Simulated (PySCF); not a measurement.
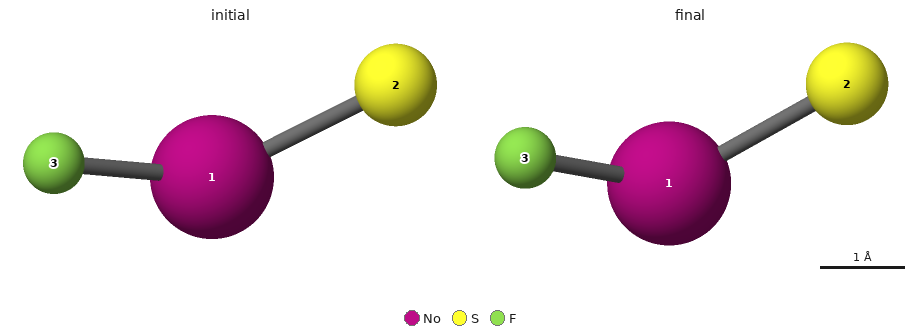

The structure of NoSF (charge −1) before (left) and after (right) a relaxation, at one scale.

The picture is a ball-and-stick view, seen from a free direction.

These are results of PySCF, RKS PBE0, No Stuttgart RSC 1997 with ECP60, S def2-SVP, F def2-SVP; non-relativistic Hamiltonian with scalar-relativistic core potentials; density fitting, not measurements.

Input file:
```
mol = gto.M(atom='''
No    -0.10960     0.00000    -0.15917
S      2.14650     0.00000     0.85053
F     -2.11760     0.00000     0.73943''',
    basis={'No': 'Stuttgart RSC 1997', 'S': 'def2-SVP', 'F': 'def2-SVP'},
    ecp={'No': 'Stuttgart RSC 1997'},
    charge=-1, spin=0)
mf = dft.RKS(mol, xc='PBE0')
mf.grids.atom_grid = (50, 194)  # f atoms: at least (60, 302), unpruned
mf = mf.density_fit()  # No AutoAux, S def2-universal-JKFIT, F def2-universal-JKFIT
mf.conv_tol = 1e-08; mf.max_cycle = 55
mf.kernel(dm0)
# quasi-Newton relaxation in Cartesian coordinates to a largest gradient under 0.00045 Eh/bohr, steps kept in the point group
```

Run as
```bash
OMP_NUM_THREADS=2 python run.py
```

### Describe what moved and what it gained.

The energy falls by 1.33 kcal/mol in 4 geometry steps. Largest force component: 0.73 eV/Å at the start, 0.0037 eV/Å at the end. F3 moves most after the best rigid fit: 0.15 Å. Largest moves by element: F 0.15 Å, S 0.12 Å, No 0.11 Å. Near-neighbour distances that change, for instance: No1–F3 2.200 → 2.121 Å. Bond angles that change, for instance: S2–No1–F3 131.8° → 121.6°.

Limits of the set-up: the basis has no diffuse functions, which an anion needs.

The PySCF run behind this (3 atoms in its input) needed 27 s of wall time on 2 threads of Arm Neoverse V2. The host was shared, so the time is rough.
